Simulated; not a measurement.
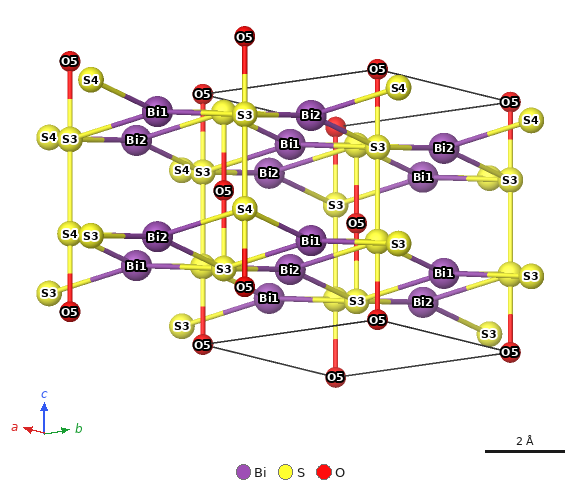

A crystal of Bi2S2O (built on the ThCr2Si2 type), before the relaxation. Style: ball-and-stick. Shown: the conventional cell (2 times the calculation's cell), repeated 2 × 1 × 1 with one cell outlined, from a free direction. Lengths and directions refer to the drawn axes.

The calculation used an electronic-structure code, DFT PBEsol, scalar-relativistic, plane waves, PAW; settings changed.

Input file:
```yaml
crystal:
  lattice:
    - [-2.8011221584, 2.8011221584, 3.2523572886]
    - [2.8011221584, -2.8011221584, 3.2523572886]
    - [2.8011221584, 2.8011221584, -3.2523572886]
  atoms:
    - { symbol: Bi, position: [0.25, 0.75, 0.5] }
    - { symbol: Bi, position: [0.75, 0.25, 0.5] }
    - { symbol: S, position: [0.6884026893, 0.6884026893, 0.0] }
    - { symbol: S, position: [0.3115973107, 0.3115973107, 0.0] }
    - { symbol: O, position: [0.0, 0.0, 0.0] }
basis:
  ecutwfc: 420
  ecutrho_ratio: 9
kpoints:
  mp_grid: { grid: [10, 10, 10] }
hamiltonian:
  xc: pbesol
scf:
  occupations: { method: gaussian, width: 0.1 }
output:
  forces: true
  eigenvalues: true
  stress: true
relax:
  adjacent_minimum: "off"
  f_tol: 0.01
  max_steps: 80
  cell: { stress_tol: 0.05 }
```

Launched with:
```bash
dft run input.yaml --threads 1 --pin off --max-ram 2560MiB --backend cpu --events-out ev --progress --plain --runs-dir out
```

**Where does the relaxation end?**

The atoms keep their places relative to the cell (all moves are under 0.005 Å). The drawn cell changes at constant volume: a = b 5.602 → 5.631 Å (+0.5 %), c 6.505 → 6.438 Å (−1.0 %). Among the contacts that change: S3–O5 2.027 → 2.003 Å, S3–S4 2.451 → 2.432 Å, Bi1–S3 2.830 → 2.843 Å. The space group stays I4/mmm (No. 139). The energy falls by 8.0 meV per cell of the calculation in 4 accepted moves (5 points after the start). Largest force component: 0.0012 eV/Å at the start, 0.0017 eV/Å at the end. The pressure goes from −0.02 to 0.01 GPa. The SCF was repeated once at an unchanged geometry on a basis and grid sized afresh for the cell, which shifted the energy by 0.4 meV per cell of the calculation at most. Cost: 110 s on 1 thread of Arm Neoverse V1 (shared host), peak memory 0.65 GiB.

Final geometry:

```xyz
5
Lattice="-2.8155 2.8155 3.2188 2.8155 -2.8155 3.2188 2.8155 2.8155 -3.2188" Properties=species:S:1:pos:R:3 pbc="T T T"
Bi    2.8155    0.0000    1.6094
Bi    0.0000    2.8155    1.6094
S     0.0000    0.0000    4.4350
S     0.0000    0.0000    2.0027
O     0.0000    0.0000    0.0000
```

The end point in the same view:

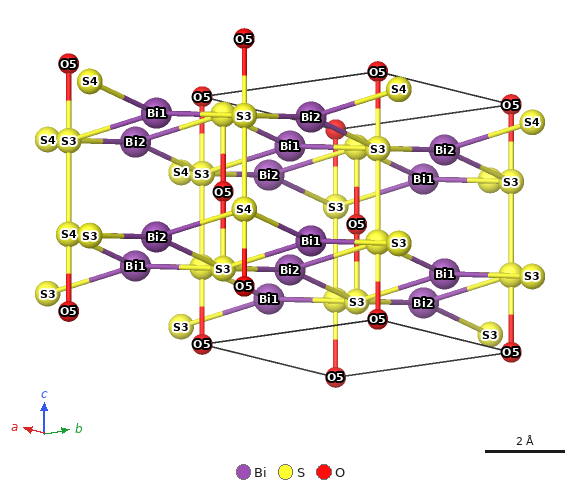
